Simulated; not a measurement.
In doubt: masses and optical values from hybrid runs of this build are listed as unsure (in some of the runs), which bears on the screening that GW takes from such a start.

Consider MoSO (2H monolayer (Janus)).

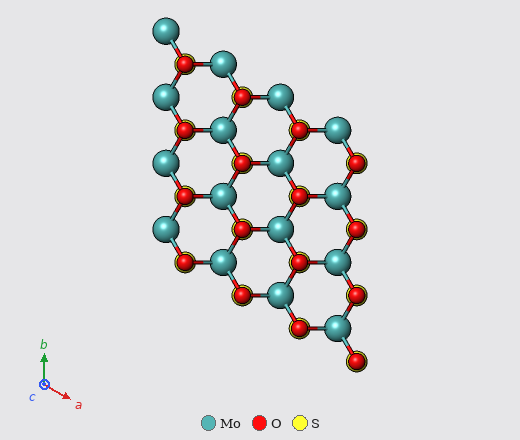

The structure (molybdenum teal, oxygen red, sulfur yellow). 4×4×1 cells are drawn.

The cell holds 3 atoms: 1 Mo, 1 O and 1 S. Its edges and angles: a = 3.000 Å, b = 3.000 Å, c = 28.800 Å, α = 90.0°, β = 90.0°, γ = 120.0°. Vacuum lies along c.

```xyz
3
Lattice="3.0000 0.0000 0.0000 -1.5000 2.5981 0.0000 0.0000 0.0000 28.8000" Properties=species:S:1:pos:R:3
Mo    0.0000    1.7321   14.6400
O     1.5000    0.8660   15.7888
S     1.5000    0.8660   13.0112
```

The structure was relaxed with PBE. The runs that relaxed it are not among those shown.

Gaps computed with an electronic-structure code without a self-energy: HSE06 1.63 eV, r2SCAN 1.18 eV and PBE0 2.32 eV.

Estimate the G0W0@HSE06 gap with 6×6×1 mesh, 202 empty bands, screening to 54 eV, PAW set soft_1 files.

About 2.11 eV: on its mesh the run moves the gap from 1.63 eV by +0.48 eV. Among the scalar-relativistic levels given, PBE0 is nearest (+0.21 eV). Bands and cutoff are finite, so the gap is not at the basis limit. The miss can reach some tenths of an eV and take either sign; the mesh is an error of its own. The mesh in the plane is coarse for a sheet; gap and any exciton binding can still move on denser ones. The many-body steps are scalar-relativistic: spin-orbit coupling is not in them.

Measured cost of this study's runs, whether or not they are used above (MoSO, 3 atoms), all on 4 threads of Arm Neoverse V2, shared host:

| run | level | k-mesh | cutoff | empty bands | screening cutoff | frequencies | wall time |
| --- | --- | --- | --- | --- | --- | --- | --- |
| SCF and bands | HSE06 | 6×6×1 | 420 eV | – | – | – | 32 s |
| SCF and bands | r2SCAN | 9×9×1 | 500 eV | – | – | – | 5.8 s |
| G0W0 | HSE06 | 6×6×1 | 420 eV | 202 | 54 eV | contour deformation | 2.1 min |
| SCF and bands | PBE0 | 6×6×1 | 420 eV | – | – | – | 28 s |

[Paths, hosts, dates, memory and timing lines, banners, echoed tables and standing remarks are left out of the program output.]

[Logs are printed without paths, hosts, clocks, repeated set-up lines and the standing remarks that a program may print on its own settings, such as how far it seeks lower states.]

[Runs of the session that timed out or met a known fault of the program may be left out.]

[Cells called generated may have been cut or substituted from an entry of the Crystallography Open Database or the Materials Project.]

[Hosts, paths, dates, database ids (printed as entryN), source tags and the programs' standing remarks are cut or masked in the printed files.]
